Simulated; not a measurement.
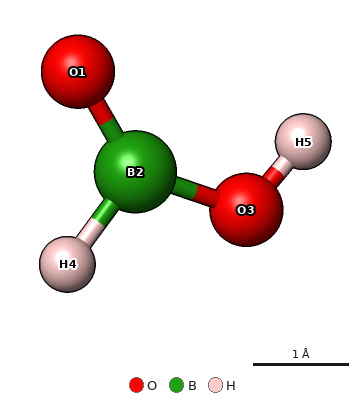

BH2O2 (multiplicity 2), before the relaxation. Style: ball-and-stick. Shown at a tilt.

These are results of UKS PBE0-D4/def2-TZVP, not measurements.

Input
```yaml
crystal:
  periodic: [false, false, false]
  atoms:
    - {symbol: O, position_ang: [-0.280740, -1.406350, -0.388880]}
    - {symbol: B, position_ang: [-0.267820, -0.164770, -0.160640]}
    - {symbol: O, position_ang: [0.516320, 0.784250, 0.393210]}
    - {symbol: H, position_ang: [-1.313220, 0.334730, -0.583660]}
    - {symbol: H, position_ang: [1.345450, 0.452140, 0.739980]}
basis:
  gaussian: {orbitals: def2-TZVP}
magnetization: {spin_polarized: true, initial_magnetization: 1}
hamiltonian: {xc: pbe0, dispersion: d4}
relax: {f_tol: 0.005, max_steps: 200}
```

Run as
```bash
dft run in.yaml --threads 2 --pin off --events-out ev --progress --plain --max-ram 4352MiB
```

Question: What does the optimiser find from here?

Answer: The atom that moves furthest after the best rigid fit is O1 (0.12 Å). Largest moves by element: O 0.12 Å, B 0.11 Å, H 0.10 Å. Near-neighbour distances that change, for instance: O1–B2 1.262 → 1.333 Å, B2–H4 1.233 → 1.207 Å, B2–O3 1.350 → 1.357 Å. Bond angles that change, for instance: O1–B2–O3 140.5° → 126.5°, O3–B2–H4 110.4° → 120.8°, O1–B2–H4 109.1° → 112.8°. The energy falls by 3.88 kcal/mol in 7 geometry steps. The largest force component goes from 2.9 to 0.004 eV/Å.

History of the run:

```tsv
step	E − E(0), kcal/mol	largest force component, eV/Å
0	0.00	2.8933
1	-2.01	1.6788
2	-3.28	0.5064
3	-3.39	0.9465
4	-3.85	0.1897
5	-3.88	0.0754
6	-3.88	0.0132
7	-3.88	0.0040
```

Final geometry:

```xyz
5

O    -0.1721   -1.3883   -0.3326
B    -0.3332   -0.0743   -0.1762
O     0.5433    0.7826    0.4061
H    -1.3833    0.3236   -0.6201
H     1.3453    0.3564    0.7227
```

After the run, drawn alike:

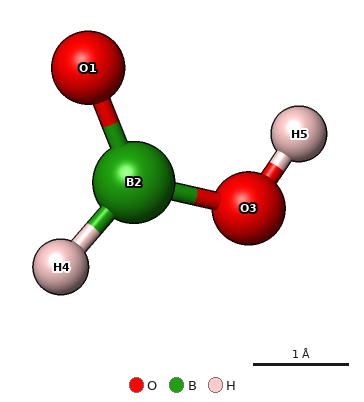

Timing: the PBE0-D4/def2-TZVP relaxation behind this (5 atoms in its input) took 6 s of wall time on 2 threads of AMD EPYC 9B45. The host was shared with other jobs. The program was a development build.
